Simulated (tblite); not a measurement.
# Geometry relaxation of AlF3

System: AlF3.
Method: GFN2-xTB geometry optimisation, gas phase (tblite 0.8.0).

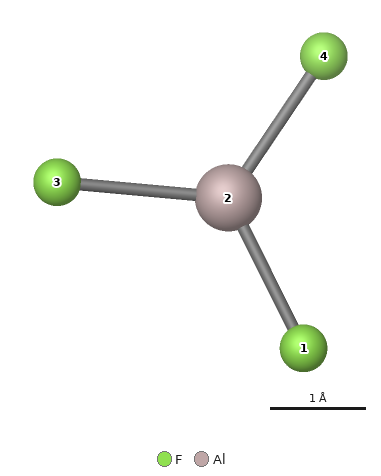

**Figure 1.** The input geometry (ball-and-stick view, seen on its broad side; atoms are numbered from 1 in the order of the input). Sticks mark near contacts. Bond lengths as drawn: Al–F 1.79 to 1.82 Å.

The input
```
{"job": {"kind": "relax", "xc": "GFN2-xTB", "basis": "xTB"}, "charge": 0, "multiplicity": 1}
F     -1.002200    -1.484600    -0.031900
Al    -0.003700    -0.005300     0.053800
F      1.813400    -0.121800    -0.021500
F     -0.787100     1.621200    -0.046100
```

The first line tells a small driver script what to run in tblite; the rest is the geometry in Å.

Hardware: 1 CPU thread, shared host.

Command:
```bash
OMP_NUM_THREADS=1 python <driver script> task.json out
```

What the program printed
```
step      E/eV     max force
  0    -420.93919    2.888
  1    -421.25511    2.529
  2    -421.67019    2.464
  3    -421.79860    0.852
  4    -421.83058    0.211
  5    -421.83228    0.096
  6    -421.83248    0.085
  7    -421.83311    0.011
  8    -421.83312    0.006
```

Trajectory as extended XYZ (Å, eV, eV/Å), 9 frames, from step=0 to step=8
```
4
Properties=species:S:1:pos:R:3:forces:R:3 step=0 energy=-420.93919
F    -1.0022   -1.4846   -0.0319    1.4570   2.1540   0.2500
Al   -0.0037   -0.0053    0.0538    0.2160   0.1660  -0.7670
F     1.8134   -0.1218   -0.0215   -2.8720   0.1770   0.2410
F    -0.7871    1.6212   -0.0461    1.1980  -2.4970   0.2760
4
Properties=species:S:1:pos:R:3:forces:R:3 step=1 energy=-421.25511
F    -0.9814   -1.4538   -0.0283    1.2680   1.8690   0.2040
Al   -0.0006   -0.0029    0.0429    0.1990   0.1400  -0.6260
F     1.7724   -0.1192   -0.0181   -2.5160   0.1590   0.1960
F    -0.7700    1.5855   -0.0422    1.0480  -2.1680   0.2270
4
Properties=species:S:1:pos:R:3:forces:R:3 step=2 energy=-421.67019
F    -0.8810   -1.3059   -0.0122   -0.7510  -1.1270   0.0090
Al    0.0152    0.0082   -0.0067   -0.7940  -0.5760  -0.0210
F     1.5734   -0.1066   -0.0026    2.4580  -0.1740   0.0210
F    -0.6870    1.4140   -0.0243   -0.9130   1.8770  -0.0090
4
Properties=species:S:1:pos:R:3:forces:R:3 step=3 energy=-421.79860
F    -0.9234   -1.3685   -0.0180    0.3180   0.4570   0.0670
Al    0.0032   -0.0004    0.0112    0.2120   0.1360  -0.2080
F     1.6650   -0.1126   -0.0081   -0.8480   0.0530   0.0660
F    -0.7244    1.4911   -0.0309    0.3180  -0.6460   0.0750
4
Properties=species:S:1:pos:R:3:forces:R:3 step=4 energy=-421.83058
F    -0.9114   -1.3511   -0.0156    0.0470   0.0540   0.0420
Al    0.0056    0.0011    0.0040    0.0920   0.0580  -0.1270
F     1.6407   -0.1111   -0.0058   -0.2060   0.0120   0.0420
F    -0.7144    1.4706   -0.0283    0.0680  -0.1240   0.0430
4
Properties=species:S:1:pos:R:3:forces:R:3 step=5 energy=-421.83228
F    -0.9085   -1.3470   -0.0145   -0.0080  -0.0280   0.0320
Al    0.0071    0.0021    0.0005   -0.0130  -0.0040  -0.0950
F     1.6335   -0.1107   -0.0047    0.0290  -0.0030   0.0320
F    -0.7116    1.4651   -0.0271   -0.0080   0.0350   0.0310
4
Properties=species:S:1:pos:R:3:forces:R:3 step=6 energy=-421.83248
F    -0.9086   -1.3474   -0.0140   -0.0030  -0.0190   0.0280
Al    0.0070    0.0021   -0.0008   -0.0110  -0.0030  -0.0840
F     1.6338   -0.1107   -0.0042    0.0180  -0.0020   0.0280
F    -0.7117    1.4656   -0.0267   -0.0040   0.0250   0.0280
4
Properties=species:S:1:pos:R:3:forces:R:3 step=7 energy=-421.83311
F    -0.9085   -1.3490   -0.0106    0.0090   0.0030   0.0010
Al    0.0064    0.0021   -0.0111   -0.0050   0.0000  -0.0030
F     1.6342   -0.1109   -0.0008   -0.0110   0.0000   0.0010
F    -0.7116    1.4673   -0.0232    0.0070  -0.0030   0.0010
4
Properties=species:S:1:pos:R:3:forces:R:3 step=8 energy=-421.83312
F    -0.9083   -1.3489   -0.0105    0.0050  -0.0030   0.0000
Al    0.0063    0.0021   -0.0115   -0.0040   0.0010   0.0010
F     1.6339   -0.1109   -0.0006   -0.0050   0.0000   0.0000
F    -0.7114    1.4671   -0.0231    0.0040   0.0030   0.0000
```

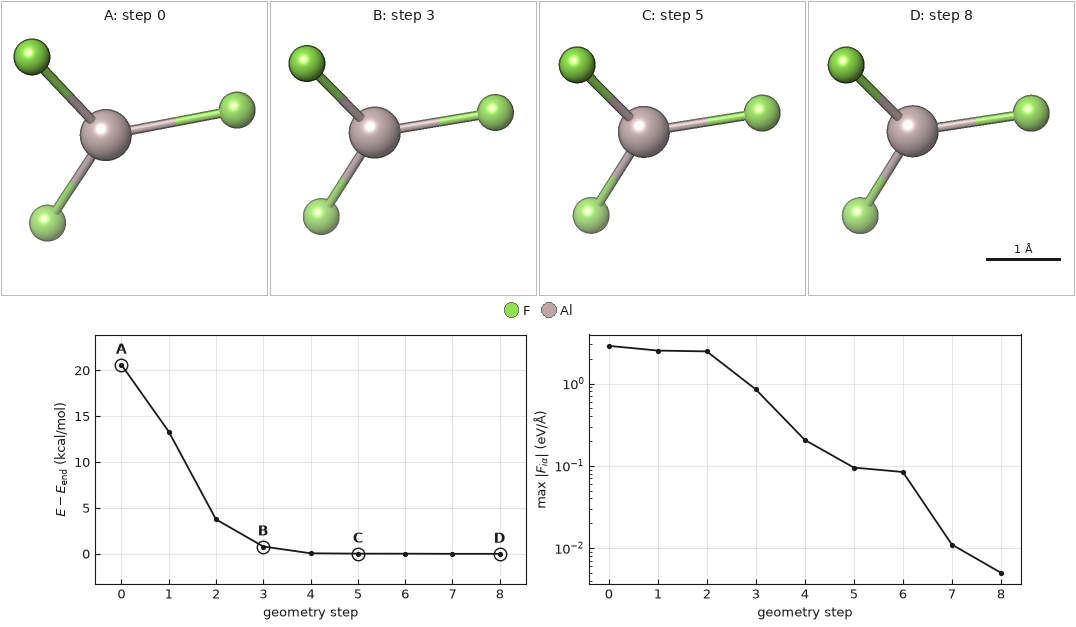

**Figure 2.** Frames of the relaxation (ball-and-stick view, seen at an oblique angle) above the curves, on which the letters mark them (steps are counted from 0).

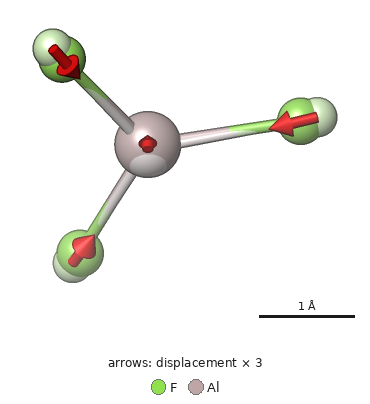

**Figure 3.** Start (faint) and end (solid) with the displacements as red arrows, magnified 3 times (ball-and-stick view, seen at an oblique angle). The two geometries are laid on each other by the best rigid fit. F3 moves most after the best rigid fit: 0.18 Å. By element the largest moves are F 0.18 Å, Al 0.07 Å. Among the contacts that change: Al2–F3 1.822 → 1.632 Å, Al2–F4 1.808 → 1.631 Å, F1–Al2 1.787 → 1.631 Å. After 8 geometry steps the energy has fallen by 20.6 kcal/mol. The largest force component goes from 2.9 to 0.005 eV/Å. (Atoms are counted from 1 in the order of the input.)

Key numbers

```tsv
quantity	value
outcome	converged
total energy	−421.8331 eV
peak memory	0.19 GiB
```

The GFN2-xTB geometry optimisation behind this (4 atoms in its input) took 0.02 s of wall time on one thread of Arm Neoverse V2. The machine was shared with other jobs.
